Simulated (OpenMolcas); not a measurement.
# MN15-L/ANO-RCC-VDZ (DKH2) run of C2H2Cl4 (1,1,2,2-tetrachloroethane)

Aim: the vertical singlet–triplet gap of C2H2Cl4 (1,1,2,2-tetrachloroethane) at MN15-L/ANO-RCC-VDZ (DKH2), from 2 runs. 

The results are computed with OpenMolcas 26.06.

## Step 1: Starting point

The species is C2H2Cl4 (8 atoms), meant as a singlet with charge 0. SMILES: `ClC(Cl)C(Cl)Cl`. The coordinates come from a GFN2-xTB relaxation. This is one conformer, not always the lowest.

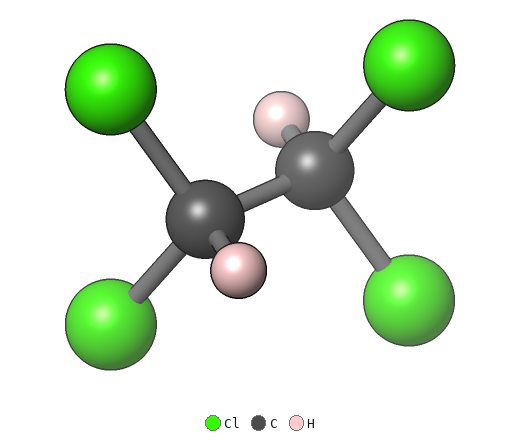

Viewed from a chosen angle; chlorine green, carbon dark grey, hydrogen pink.

## Step 2: Energy and gradient at MN15-L/ANO-RCC-VDZ (DKH2)

The input, job.inp:

```
* C2H2Cl4 Kohn-Sham DFT

&GATEWAY
  Coord
  8
  angstrom
  Cl      -0.179820      -2.075710       0.532860
  C        0.548010      -0.503240       0.150800
  Cl       1.605730      -0.667510      -1.265210
  C       -0.548240       0.502390      -0.150580
  Cl       0.180660       2.075580      -0.534090
  Cl      -1.605100       0.668740       1.265750
  H        1.159670      -0.192970       1.001210
  H       -1.160900       0.192740      -1.000730
  Basis=ANO-RCC-VDZ
  Group=NoSym

&SEWARD

&SCF
  KSDFT=2
  1.0 MGGA_X_MN15_L
  1.0 MGGA_C_MN15_L
  PrOrbitals=0

&ALASKA
```

Started as:

```
export MOLCAS_MEM=1860
pymolcas job.inp > job.log
```

Standard output:

```text
--- Start Module: gateway ---
[...]
--- Stop Module: gateway /rc=_RC_ALL_IS_WELL_ ---
[...]
      Basis functions           74
[...]
--- Start Module: scf ---
[...]
       Convergence after   9 Iterations
[...]
::    Total KS-DFT energy                           -1924.3052356011
[...]
      Total spin, S                                     0.0000000000
[...]
      Total electronic charge=   82.000000
      Total            charge=   -0.000000
[...]
      Dipole Moment (debye):
      Origin of the operator (angstrom)=    0.0003    0.0002   -0.0001
                   X= -2.8930E-03               Y= -5.1348E-03               Z=  2.1411E-03           Total=  6.2706E-03
      Quadrupole Moment (debye*angstrom):
[...]
--- Stop Module: scf /rc=_RC_ALL_IS_WELL_ ---
[...]
--- Start Module: alaska ---
[...]
 *              Molecular gradients               *
 **************************************************
  Irreducible representation: a
 ------------------------------------------------------------------------------------------
                              X                       Y                       Z
 ------------------------------------------------------------------------------------------
  CL1               1.58997115534865E-02    3.78085318718711E-02   -1.01202122054858E-02
  C2                3.70596484533348E-03   -2.09330750649244E-02   -1.23169364468775E-02
  CL3              -2.63706254788687E-02    4.39570526326616E-03    3.23496067535238E-02
  C4               -3.80047238429437E-03    2.03441570761065E-02    1.25468746133146E-02
  CL5              -1.56159237354538E-02   -3.72656403327838E-02    9.97730925020690E-03
  CL6               2.63064965566890E-02   -4.34469320488251E-03   -3.23505532037771E-02
  H7               -3.71055755892424E-03   -4.50672701081167E-03   -7.17630250095436E-03
  H8                3.58540620203396E-03    4.50174140215753E-03    7.09021374009566E-03
[...]
--- Stop Module: alaska /rc=_RC_ALL_IS_WELL_ ---
[...]
```

Wall time 33 s (1 thread of Arm Neoverse V1, shared host); peak memory 0.47 GiB.

## Step 3: The triplet

Edit job.inp of step 2 so:

```diff
@@ -1,5 +1,3 @@
-* C2H2Cl4 Kohn-Sham DFT
-
-&GATEWAY
-  Coord
+&gateway
+  coord
   8
@@ -14,13 +12,15 @@
   H       -1.160900       0.192740      -1.000730
-  Basis=ANO-RCC-VDZ
-  Group=NoSym
+  basis = ANO-RCC-VDZ
+  group = NoSym
 
-&SEWARD
+&seward
 
-&SCF
-  KSDFT=2
+&scf
+  uhf
+  spin = 3
+  ksdft = 2
   1.0 MGGA_X_MN15_L
   1.0 MGGA_C_MN15_L
-  PrOrbitals=0
+  prorbitals = 0
 
-&ALASKA
+&alaska
```

Started as:

```
export MOLCAS_MEM=1860
pymolcas job.inp > job.log
```

Standard output:

```text
--- Start Module: gateway ---
[...]
--- Stop Module: gateway /rc=_RC_ALL_IS_WELL_ ---
[...]
      Basis functions           74
[...]
--- Start Module: scf ---
[...]
       Convergence after  28 Iterations
[...]
::    Total KS-DFT energy                           -1924.0624674647
[...]
      Total spin, S                                     1.0011501449
[...]
      Total electronic charge=   82.000000
      Total            charge=   -0.000000
[...]
      Dipole Moment (debye):
      Origin of the operator (angstrom)=    0.0003    0.0002   -0.0001
                   X=  8.8450E-03               Y= -1.9251E-02               Z= -4.7040E-03           Total=  2.1702E-02
      Quadrupole Moment (debye*angstrom):
[...]
--- Stop Module: scf /rc=_RC_ALL_IS_WELL_ ---
[...]
--- Start Module: alaska ---
[...]
 *              Molecular gradients               *
 **************************************************
  Irreducible representation: a
 ------------------------------------------------------------------------------------------
                              X                       Y                       Z
 ------------------------------------------------------------------------------------------
  CL1               7.44225600049742E-02    1.68847646309366E-01   -4.46420985716598E-02
  C2                5.53530906697185E-02   -7.64659901684775E-02   -4.43787948920771E-03
  CL3              -1.16825564909600E-01    1.76392668750509E-02    1.47903841882950E-01
  C4               -5.55020020176965E-02    7.84543548766944E-02    6.22955323091046E-03
  CL5              -7.53463595946822E-02   -1.70421008807910E-01    4.50081564305282E-02
  CL6               1.18043971674137E-01   -1.80424564589936E-02   -1.49886957000188E-01
  H7               -8.83811425716168E-02   -3.85763428436190E-02   -1.17920325321240E-01
  H8                8.82354467447195E-02    3.85645302178867E-02    1.17745708837883E-01
[...]
--- Stop Module: alaska /rc=_RC_ALL_IS_WELL_ ---
[...]
```

Wall time 60 s (1 thread of Arm Neoverse V1, shared host); peak memory 0.47 GiB.

## Step 4: What came out

At MN15-L/ANO-RCC-VDZ (DKH2):

| quantity | value |
| --- | --- |
| singlet: total energy | -1924.30524 Eh |
| singlet: dipole moment | 0.01 D |
| singlet: HOMO energy | -8.23 eV |
| singlet: LUMO energy | -1.36 eV |
| singlet: HOMO–LUMO gap | 6.87 eV |
| singlet: largest force on an atom | 2.172 eV/Å |
| triplet: total energy | -1924.06247 Eh |
| triplet: dipole moment | 0.02 D |
| triplet: HOMO energy (highest over α and β) | -1.77 eV |
| triplet: ⟨S²⟩ | 2.003 |
| vertical energy of the triplet above the singlet | 6.606 eV |

In words: This program's gradients are faulty for this kind of reference, so any forces in the log (triplet) can't be trusted; the energy can. At this shape the triplet lies 6.61 eV (637 kJ/mol) above the singlet. The largest force (singlet) is 2.17 eV/Å: the shape isn't a stationary point for this species at this level. Mulliken charges (singlet) run from -0.38 on C2 to +0.24 on H7. Mulliken charges (triplet) run from -0.43 on C4 to +0.22 on H8; they depend strongly on the basis.
